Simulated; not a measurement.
BrClFGa

```yaml
atoms:
  - { symbol: F, position_ang: [-1.1687, -0.6398, 1.2308] }
  - { symbol: Ga, position_ang: [-0.0325, -0.0393, 0.0653] }
  - { symbol: Cl, position_ang: [1.9903, -0.5771, 0.3101] }
  - { symbol: Br, position_ang: [-0.7890, 1.2563, -1.6062] }
```

Geometry: PBE0-D4/def2-TZVP.

The calculation used an electronic-structure code, RKS PBE0-D4/def2-TZVPP.

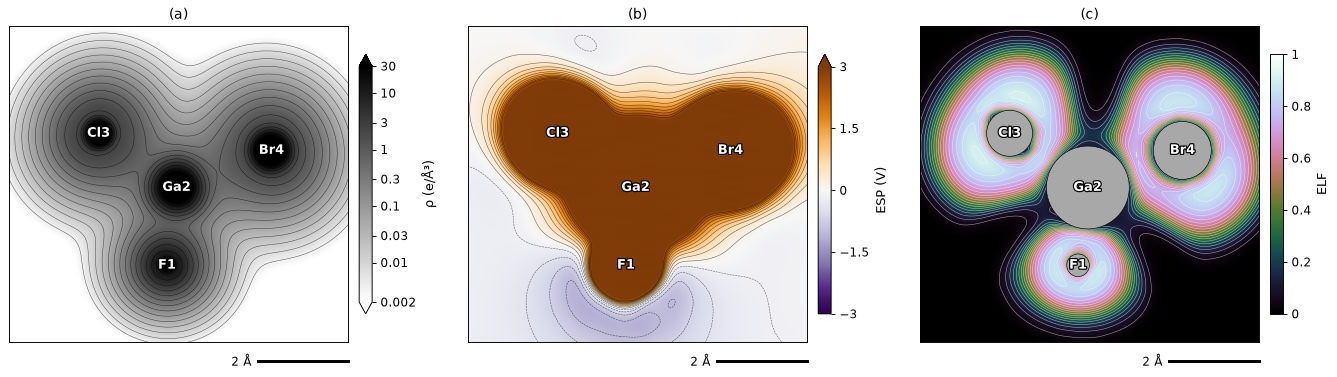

Figure 1. (a) electron density; (b) molecular electrostatic potential; (c) ELF on the molecular plane. Grey discs cover the atomic cores in the ELF map.

> Describe what can be read from this map.

- The plane passes through F, Ga, Cl and Br nuclei.
- Ga–F (1.73 Å): ρ at the midpoint is about 0.94 e/Å³; the ELF peaks at about 0.80 in the valence shell of F, 0.5 Å from its nucleus, and is about 0.20 at the midpoint.
- Ga–Cl (2.11 Å): the density is about 0.78 e/Å³ at the midpoint; the ELF peaks at about 0.85 in the valence shell of Cl, 0.9 Å from its nucleus, and is about 0.60 at the midpoint.
- Ga–Br (2.25 Å): the density is about 0.7 e/Å³ at the midpoint; the ELF peaks at about 0.75 in the valence shell of Br, 1.0 Å from its nucleus, and is about 0.65 at the midpoint.
- The ELF also peaks beside F1, Br4 and Cl3, away from the bonds: lone-pair regions.
- In this plane, outside the dense part of the molecule, the potential is most negative (−1.1 V) near F1.

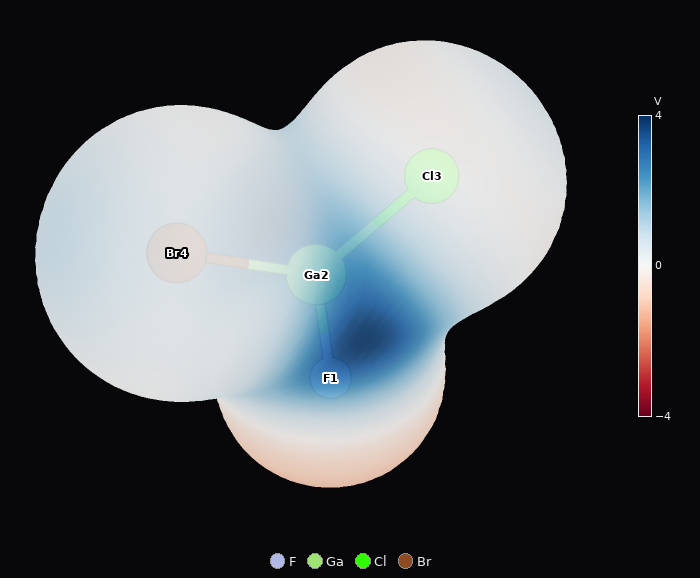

Figure 2. The electrostatic potential painted on the density surface at 0.002 e/bohr³, seen at a tilt; the colour scale runs from red (negative) to blue (positive).

> Describe the electrostatic potential map.

The most negative region (about −1.1 V, or −25 kcal/mol for a unit charge) lies over F1, the most positive (about +3.8 V, or +88 kcal/mol for a unit charge) over Ga2. Br4 shows a σ-hole: about +0.8 V, or +18 kcal/mol for a unit charge at the tip opposite its bond, against about +0.1 V on its flanks.

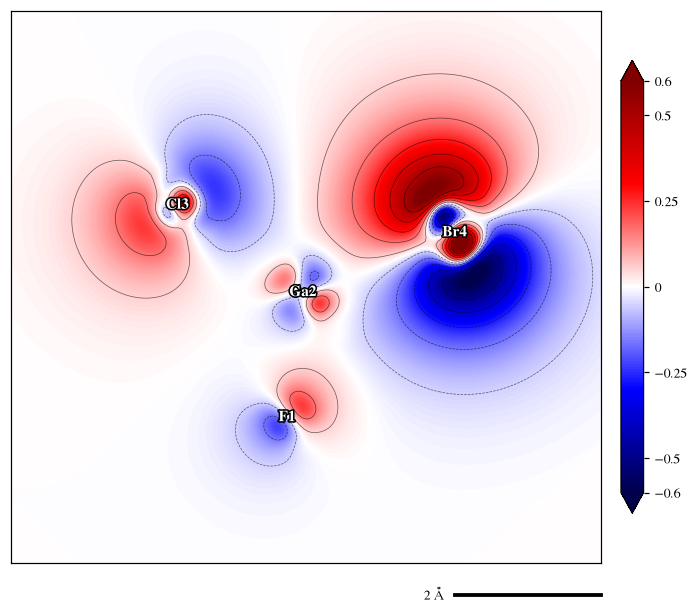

Figure 3. The HOMO on the molecular plane (values in Å⁻³ᐟ²; the overall sign is arbitrary).

> What is the character of this orbital?

Its weight (Hirshfeld) is mainly on Br4 (about 85 %), Cl3 (about 10 %) and Ga2 (about 5 %); it is symmetric in the molecular plane (an in-plane orbital: σ, lone-pair or in-plane π type); largely a lone pair of Br4. Its energy is −9.20 eV.

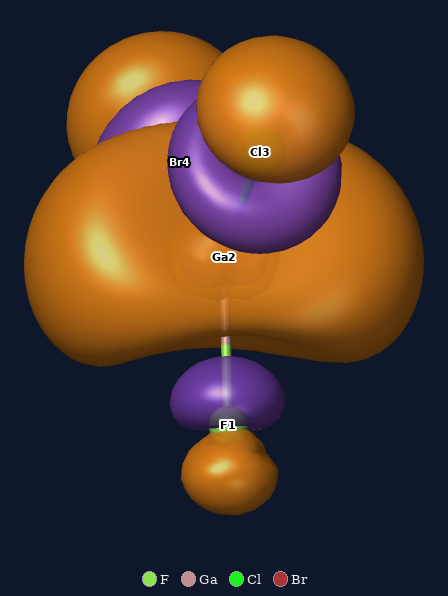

Figure 4. The LUMO at ±0.1 Å⁻³ᐟ² (orange and purple are the two phases), seen at an oblique angle.

> What is the character of this orbital?

By Hirshfeld shares it lies mainly on Ga2 (about 50 %), Br4 (about 25 %), Cl3 (about 20 %) and F1 (about 10 %); it is symmetric in the molecular plane (an in-plane orbital: σ, lone-pair or in-plane π type). Its energy is −2.10 eV.

A run of the PBE0-D4/def2-TZVPP single point behind this (4 atoms in its input) took 3.4 s of wall time on 2 threads (processor not recorded). The program was a development build.
